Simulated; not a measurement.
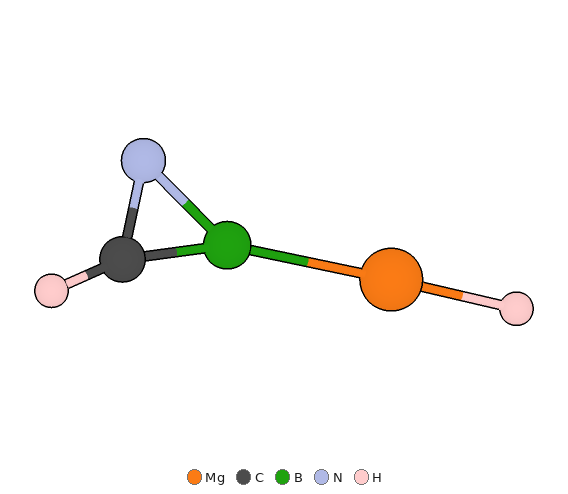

Rendered structure (ball-and-stick style). Every bond is drawn as one stick, whatever its order.

Give the formula.

Answer. CH₂BMgN, 6 atoms: 1 carbon, 2 hydrogen, 1 boron, 1 magnesium and 1 nitrogen.

Count the bonded pairs by element.

Answer. 1 C–B, 1 Mg–H, 1 C–H, 1 B–N, 1 B–Mg, 1 C–N. Sticks follow a distance rule.

The parts below concern this one geometry. Atoms keep their numbers from picture to picture. Computed geometry: PBE0-D4/def2-TZVP optimisation. No frequency run is at hand to confirm it as a minimum.

## Geometry

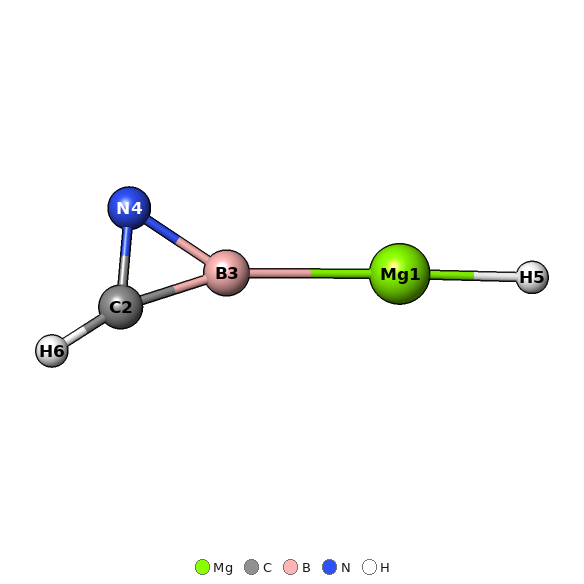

Atoms carry their numbers in the input. No frequency run is at hand to confirm it as a minimum.

Estimate the angles B3–Mg1–H5, B3–C2–N4, B3–C2–H6, N4–C2–H6, Mg1–B3–C2, Mg1–B3–N4, C2–B3–N4, C2–N4–B3.

```json
{"angle": "B3–Mg1–H5", "degrees": "178.8"}
{"angle": "B3–C2–N4", "degrees": "63.7"}
{"angle": "B3–C2–H6", "degrees": "165.9"}
{"angle": "N4–C2–H6", "degrees": "130.4"}
{"angle": "Mg1–B3–C2", "degrees": "162.2"}
{"angle": "Mg1–B3–N4", "degrees": "145.3"}
{"angle": "C2–B3–N4", "degrees": "52.5"}
{"angle": "C2–N4–B3", "degrees": "63.9"}
```

## Electronic properties

No frequency run is at hand to confirm it as a minimum. Level of theory: RKS PBE0-D4/def2-TZVPP.

Predict the main results.

- HOMO energy (Kohn–Sham orbital): −6.73 eV
- LUMO energy (Kohn–Sham orbital): −1.36 eV
- HOMO–LUMO gap: 5.37 eV

## Dipole moment

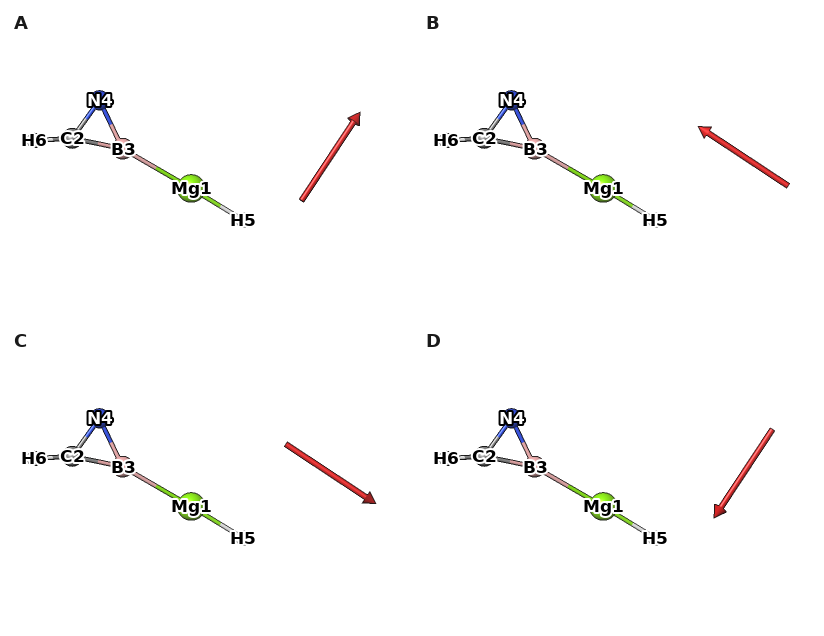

The same molecule four times, each with an arrow. No frequency run is at hand to confirm it as a minimum. Level of theory: RKS PBE0-D4/def2-TZVP.

Which arrow points along the dipole moment, from the negative to the positive end?

Answer. D. The dipole moment is 1.54 D; it points from the side of N4 to the side of H6 (the outermost atoms at the two ends).

## Charges

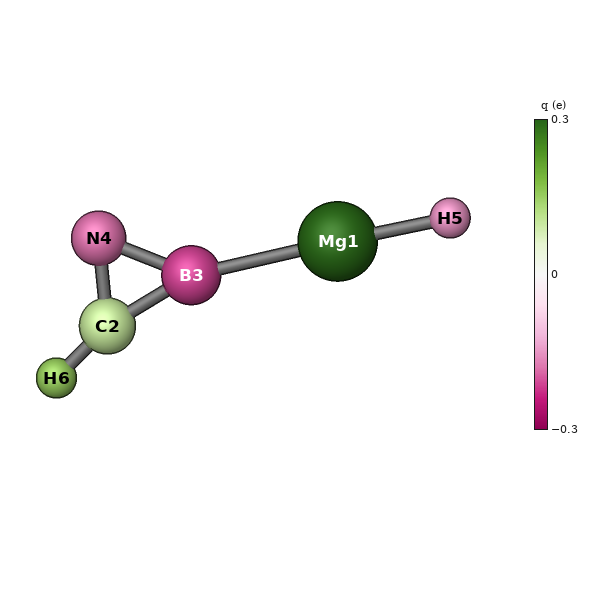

Atoms are coloured by their Mulliken charges. No frequency run is at hand to confirm it as a minimum. Method: RKS PBE0-D4/def2-TZVP.

List the Mulliken charges.

```csv
atom,value (e)
Mg1,0.29
C2,0.10
B3,−0.21
N4,−0.18
H5,−0.15
H6,0.15
```

Mulliken values depend strongly on the basis set and can even reverse the polarity of a bond.

Wall times with 6 atoms in the input: PBE0-D4/def2-TZVPP, 2.2 s; PBE0-D4/def2-TZVP, 18 s. They ran on 2 threads of Arm Neoverse V1. Launch command: `dft run in.yaml --threads 2 --pin off --events-out ev --progress --plain --max-ram 4352MiB`. The times give a sense of scale, and aren't a controlled comparison. The hosts were shared with other jobs. The program was a development build.
